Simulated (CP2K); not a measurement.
**C3H8SSi (SMILES CC1CS[SiH2]1) at IPEA1-xTB**

Aim: the energy difference between two shapes of C3H8SSi at IPEA1-xTB, from 2 runs. 

The calculation is run with CP2K 2026.2.

### 1 The system as given

C3H8SSi has 13 atoms, charge 0, and is taken as a singlet. SMILES: `CC1CS[SiH2]1`. Geometry: relaxed at GFN2-xTB.

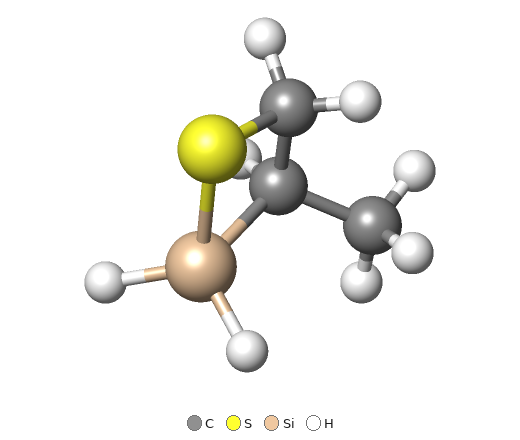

Viewed from a chosen angle; carbon grey, sulfur yellow, silicon light orange, hydrogen white.

### 2 Energy and forces at IPEA1-xTB

molecule.inp reads:

```
&GLOBAL
  PROJECT_NAME molecule
  RUN_TYPE ENERGY_FORCE
  PRINT_LEVEL MEDIUM
&END GLOBAL

&FORCE_EVAL
  METHOD QS
  &DFT
    CHARGE 0
    MULTIPLICITY 1
    &QS
      METHOD XTB
      EPS_DEFAULT 1.0E-10
      &XTB
        GFN_TYPE TBLITE
        &TBLITE
          METHOD IPEA1
        &END TBLITE
        CHECK_ATOMIC_CHARGES F
      &END XTB
    &END QS
    &POISSON
      PERIODIC NONE
      POISSON_SOLVER ANALYTIC
    &END POISSON
    &SCF
      SCF_GUESS ATOMIC
      EPS_SCF 1.0E-07
      MAX_SCF 150
      ADDED_MOS 4
      &DIAGONALIZATION
        ALGORITHM STANDARD
      &END DIAGONALIZATION
      &MIXING
        METHOD DIRECT_P_MIXING
        ALPHA 0.4
      &END MIXING
      &SMEAR ON
        METHOD FERMI_DIRAC
        ELECTRONIC_TEMPERATURE [K] 300
      &END SMEAR
    &END SCF
    &PRINT
      &MOMENTS
        PERIODIC F
        REFERENCE COM
        MAX_MOMENT 1
      &END MOMENTS
      &MO ON
        ENERGIES T
        OCCUPATION_NUMBERS T
        NDIGITS 6
        &EACH
          QS_SCF 0
        &END EACH
        ADD_LAST NUMERIC
      &END MO
      &HIRSHFELD OFF
      &END HIRSHFELD
    &END PRINT
  &END DFT
  &SUBSYS
    &CELL
      ABC [angstrom] 16 16.5 16.3
      PERIODIC NONE
    &END CELL
    &COORD
      UNIT bohr
      C      1.6531135     0.1333391     2.3939428
      C     -0.5696768    -0.3872805     0.6443399
      C      0.0904234    -2.2069544    -1.5194343
      S     -0.9308413    -0.4406841    -4.3397749
      Si    -1.6718785     2.3331693    -1.4672401
      H      1.1174329     1.4855137     3.8478981
      H      2.2760239    -1.5990673     3.3171685
      H      3.2419197     0.9106023     1.3441244
      H     -2.1141500    -1.1762033     1.7673097
      H      2.1093690    -2.5664370    -1.6749776
      H     -0.9072386    -4.0036494    -1.4544277
      H      0.0332781     4.4920680    -1.5834960
      H     -4.3277563     3.0255838    -1.2753951
    &END COORD
    &TOPOLOGY
      &CENTER_COORDINATES
      &END CENTER_COORDINATES
    &END TOPOLOGY
  &END SUBSYS
  &PRINT
    &FORCES ON
    &END FORCES
  &END PRINT
&END FORCE_EVAL
```

The run is started by

```sh
$ OMP_NUM_THREADS=1 cp2k.psmp -i molecule.inp -o molecule.out
```

The program printed:

```text
CP2K| version string:                                       CP2K version 2026.2
[...]
 GLOBAL| Method name                                                        CP2K
[...]
 GLOBAL| Run type                                                   ENERGY_FORCE
[...]
                             - Atoms:                                         13
[...]
                             - Spherical basis functions:                     49
[...]
 Number of electrons:                                                         30
[...]
  *** SCF run converged in    15 steps ***
[...]
  Fermi energy:                                                -0.25744077050803
[...]
 TB_DIPOLE| Moment [Debye]          0.20036084      -0.09074483       1.45186037
 TB_DIPOLE| Derivative [a.u.]       0.00000000       0.00000000       0.00000000
[...]
 ENERGY| Total FORCE_EVAL ( QS ) energy [hartree]            -17.453151658856896
 FORCES| Atomic forces [hartree/bohr]
 FORCES|   Atom     x               y               z               |f|
 FORCES|      1  4.45455782E-03 -4.53683943E-03  4.77204289E-03   7.94974155E-03
 FORCES|      2 -6.63630458E-03  8.38891899E-03 -3.68048592E-05   1.06965347E-02
 FORCES|      3  2.88701701E-03 -2.45619877E-03  5.45543752E-03   6.64300972E-03
 FORCES|      4 -5.22705178E-03  1.49866358E-02  5.38844902E-03   1.67617632E-02
 FORCES|      5  8.32510110E-05 -6.15555781E-03 -2.35821208E-02   2.43724074E-02
 FORCES|      6 -3.55279251E-04  2.36078307E-03  3.04265073E-03   3.86745957E-03
 FORCES|      7  1.97272537E-03 -2.61206595E-03  2.13267785E-03   3.90676961E-03
 FORCES|      8  2.74063303E-03  1.40641931E-03 -9.12099459E-04   3.21263289E-03
 FORCES|      9  2.19774223E-04 -7.09492263E-03  5.00364860E-03   8.68462591E-03
 FORCES|     10 -1.91069289E-03  8.27252531E-04 -1.37606512E-03   2.49572620E-03
 FORCES|     11 -6.91458386E-04  2.89354267E-03 -1.02817158E-03   3.14767227E-03
 FORCES|     12 -1.16150389E-02 -8.69823869E-03  1.79514306E-03   1.46215944E-02
 FORCES|     13  1.40778673E-02  6.90270885E-04 -6.54787896E-04   1.41099812E-02
[...]
```

Wall time 0.3 s (1 thread of Arm Neoverse V1, shared host).

### 3 The distorted shape, same level

molecule.inp reads:

```
&GLOBAL
 PROJECT molecule
 RUN_TYPE ENERGY_FORCE
 PRINT_LEVEL MEDIUM
&END GLOBAL
&FORCE_EVAL
 METHOD Quickstep
 &DFT
  CHARGE 0
  MULTIPLICITY 1
  ! Quickstep
  &QS
   METHOD XTB
   EPS_DEFAULT 1.0E-10
   &XTB
    GFN_TYPE TBLITE
    &TBLITE
     METHOD IPEA1
    &END TBLITE
    CHECK_ATOMIC_CHARGES F
   &END XTB
  &END QS
  ! no periodic images
  &POISSON
   PERIODIC NONE
   POISSON_SOLVER ANALYTIC
  &END POISSON
  ! SCF settings
  &SCF
   SCF_GUESS ATOMIC
   EPS_SCF 1.0E-07
   MAX_SCF 150
   ADDED_MOS 4
   &DIAGONALIZATION
    ALGORITHM STANDARD
   &END DIAGONALIZATION
   &MIXING
    METHOD DIRECT_P_MIXING
    ALPHA 0.4
   &END MIXING
   &SMEAR ON
    METHOD FERMI_DIRAC
    ELECTRONIC_TEMPERATURE [K] 300
   &END SMEAR
  &END SCF
  &PRINT
   &MOMENTS
    PERIODIC F
    REFERENCE COM
    MAX_MOMENT 1
   &END MOMENTS
   &MO ON
    ENERGIES T
    OCCUPATION_NUMBERS T
    NDIGITS 6
    &EACH
     QS_SCF 0
    &END EACH
    ADD_LAST NUMERIC
   &END MO
   &HIRSHFELD OFF
   &END HIRSHFELD
  &END PRINT
 &END DFT
 &SUBSYS
  &CELL
   ABC [angstrom] 16 16.5 16.3
   PERIODIC NONE
  &END CELL
  &COORD
   UNIT bohr
   C      1.6477127     0.0978859     2.3525522
   C     -0.4933206    -0.3582599     0.6834289
   C      0.0492047    -2.2856162    -1.5205454
   S     -0.9248679    -0.4314849    -4.3201482
   Si    -1.6561503     2.3412044    -1.4790716
   H      1.1023245     1.4988382     3.8578135
   H      2.2383277    -1.6016204     3.3459944
   H      3.2052722     0.9238077     1.3884290
   H     -2.0306713    -1.0990458     1.7079685
   H      2.0739291    -2.6212920    -1.6620822
   H     -0.9222733    -3.9765110    -1.4255754
   H      0.0354702     4.4626846    -1.5497549
   H     -4.3075324     2.9505579    -1.2642117
  &END COORD
  &TOPOLOGY
   &CENTER_COORDINATES
   &END CENTER_COORDINATES
  &END TOPOLOGY
 &END SUBSYS
 &PRINT
  &FORCES ON
  &END FORCES
 &END PRINT
&END FORCE_EVAL
```

The run is started by

```sh
$ OMP_NUM_THREADS=1 cp2k.psmp -i molecule.inp > molecule.out 2>&1
```

The program printed:

```text
CP2K| version string:                                       CP2K version 2026.2
[...]
 GLOBAL| Method name                                                        CP2K
[...]
 GLOBAL| Run type                                                   ENERGY_FORCE
[...]
                             - Atoms:                                         13
[...]
                             - Spherical basis functions:                     49
[...]
 Number of electrons:                                                         30
[...]
  *** SCF run converged in    15 steps ***
[...]
  Fermi energy:                                                -0.25756978282549
[...]
 TB_DIPOLE| Moment [Debye]          0.17306326      -0.11710381       1.38140907
 TB_DIPOLE| Derivative [a.u.]       0.00000000       0.00000000       0.00000000
[...]
 ENERGY| Total FORCE_EVAL ( QS ) energy [hartree]            -17.442561342980440
 FORCES| Atomic forces [hartree/bohr]
 FORCES|   Atom     x               y               z               |f|
 FORCES|      1  1.31711260E-02  1.79120925E-02  6.22503491E-02   6.61016458E-02
 FORCES|      2 -2.30332114E-02  1.39820123E-03 -6.27686048E-02   6.68758666E-02
 FORCES|      3  3.45624562E-02  6.22250638E-02  1.38422401E-02   7.25129612E-02
 FORCES|      4 -4.84804415E-03  8.48765109E-03  3.76775273E-03   1.04756725E-02
 FORCES|      5  2.83069548E-03 -1.65242039E-02 -1.73117091E-02   2.40989092E-02
 FORCES|      6  4.90025700E-03 -1.38776818E-02 -1.33354540E-02   1.98604356E-02
 FORCES|      7  5.83926379E-03 -5.76645643E-03  1.25063127E-03   8.30139144E-03
 FORCES|      8  2.32291914E-02  6.37008619E-03 -1.24760101E-02   2.71260790E-02
 FORCES|      9 -2.91079633E-02 -1.99869175E-02  2.78590634E-02   4.49764139E-02
 FORCES|     10 -1.72134853E-03 -2.04157778E-03 -4.07073219E-03   4.86846394E-03
 FORCES|     11 -2.82483813E-02 -4.03688017E-02  1.13132977E-03   4.92837813E-02
 FORCES|     12 -7.22486931E-03 -9.34714168E-04  1.15407057E-04   7.28599657E-03
 FORCES|     13  9.65082797E-03  3.10725848E-03 -2.54263358E-04   1.01419025E-02
[...]
```

Run time: 0.31 s. Hardware: 1 thread of Arm Neoverse V1, shared host.

### 4 Outcome

At IPEA1-xTB:

```
                                                  quantity         value
                                 first shape: total energy  -17.45315 Eh
    first shape: dipole moment (from atomic charges alone)        1.47 D
                                  first shape: HOMO energy     -11.28 eV
                                  first shape: LUMO energy      -6.11 eV
                                first shape: HOMO–LUMO gap       5.17 eV
                     first shape: largest force on an atom    1.253 eV/Å
                             distorted shape: total energy  -17.44256 Eh
distorted shape: dipole moment (from atomic charges alone)        1.40 D
                              distorted shape: HOMO energy     -11.23 eV
                              distorted shape: LUMO energy      -6.11 eV
                            distorted shape: HOMO–LUMO gap       5.12 eV
                 distorted shape: largest force on an atom    3.729 eV/Å
                    energy change with the atoms displaced      0.288 eV
```

With the atoms displaced the energy rises by 0.29 eV (27.8 kJ/mol). The first shape isn't relaxed at this level, so the change isn't measured from a minimum. The largest force (first shape) is 1.25 eV/Å: the shape isn't a stationary point for this species at this level. The dipole (first shape) comes from point charges on the atoms alone, without atomic dipoles, so it is partial. The dipole (distorted shape) comes from point charges on the atoms alone, without atomic dipoles, so it is partial.
